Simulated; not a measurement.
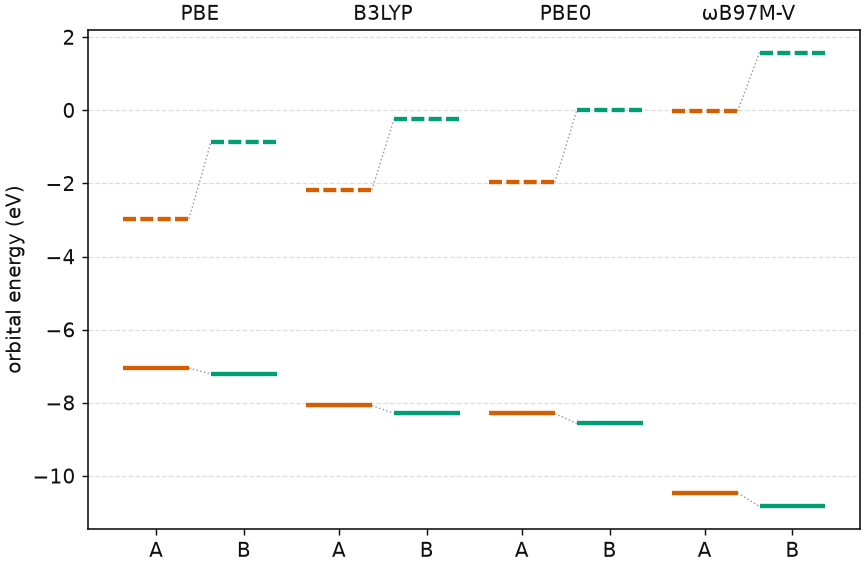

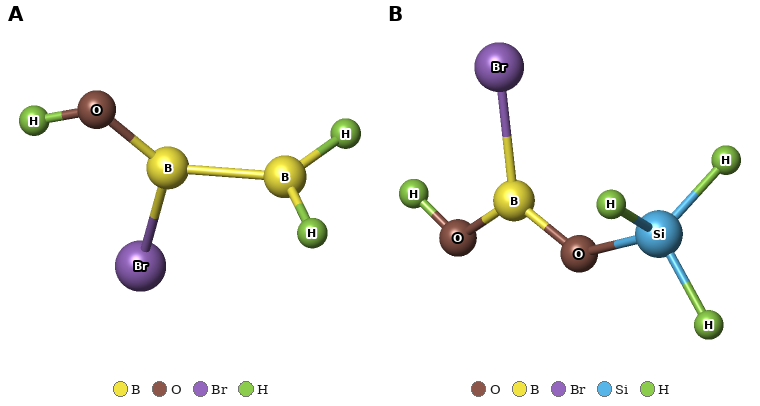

One change: A, B₂H₃OBr (SMILES BB(O)Br), becomes B, BSiH₄O₂Br (SMILES OB(Br)O[SiH3]). BH₂ on B is replaced by SiH₃O (bound through O). HOMO (solid) and LUMO (dashed) computed in def2-TZVPP at PBE0-D4/def2-TZVP geometries, both minima by their frequencies, gas phase. Empty levels above zero depend strongly on the basis.

What does the change do to HOMO and LUMO?

Answer. PBE: the HOMO falls by 0.16 eV, the LUMO rises by 2.11 eV, and the separation goes from 4.09 to 6.35 eV. B3LYP: the HOMO falls by 0.22 eV, the LUMO rises by 1.92 eV, and the separation goes from 5.90 to 8.04 eV. PBE0: the HOMO falls by 0.27 eV, the LUMO rises by 1.97 eV, and the separation goes from 6.32 to 8.56 eV. ωB97M-V: the HOMO falls by 0.37 eV, the LUMO rises by 1.60 eV, and the separation goes from 10.44 to 12.41 eV.

Do the functionals agree on the effect?

Answer. They agree on the direction for both levels; the HOMO shift lies between −0.37 and −0.16 eV and the LUMO shift between 1.60 and 2.11 eV, while the separations themselves differ by up to 6.4 eV between functionals.

Caveats: one conformer of each flexible molecule.
